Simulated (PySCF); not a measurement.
```xyz
17
charge 0, multiplicity 1
C    -0.7207   -1.1856   -1.2780
Si    0.0054   -0.0051   -0.0015
C     0.2425    1.6943   -0.7801
C    -1.1680    0.1329    1.4665
C     1.6699   -0.6647    0.5856
H    -1.6952   -0.8251   -1.6448
H    -0.8744   -2.1889   -0.8494
H    -0.0528   -1.2907   -2.1479
H     0.6735    2.4060   -0.0578
H    -0.7162    2.1096   -1.1299
H     0.9218    1.6431   -1.6461
H    -2.1511    0.5214    1.1560
H    -1.3288   -0.8487    1.9402
H    -0.7658    0.8136    2.2340
H     1.5619   -1.6580    1.0501
H     2.3774   -0.7626   -0.2534
H     2.1243    0.0068    1.3317
```

What structure does this define?

Formula C₄H₁₂Si. SMILES: `C[Si](C)(C)C`. It has no ring. The point group is Td. Coordination: 4 C tetrahedral; 1 Si tetrahedral.

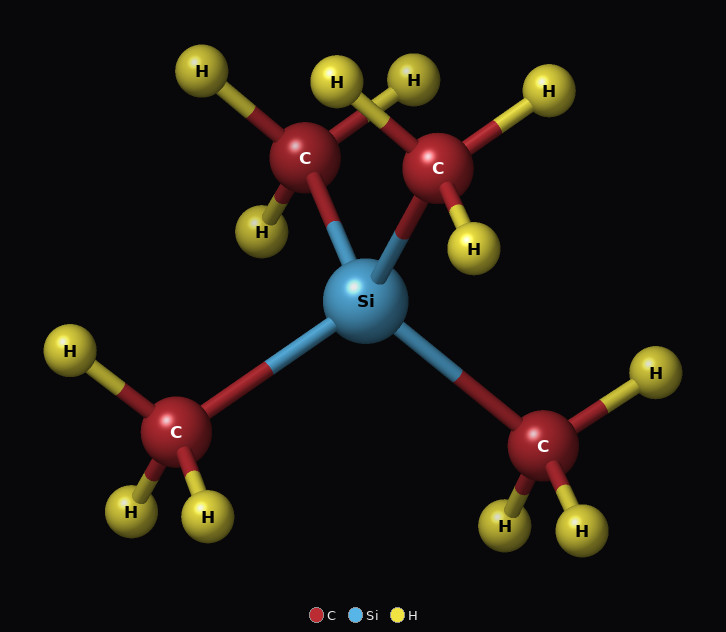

Simulated data, not a measurement (program: PySCF).

Cost: the TDDFT wB97X-D/def2-SVPD run behind this (17 atoms in its input) took 18 s (wall time) on one thread (processor not recorded).
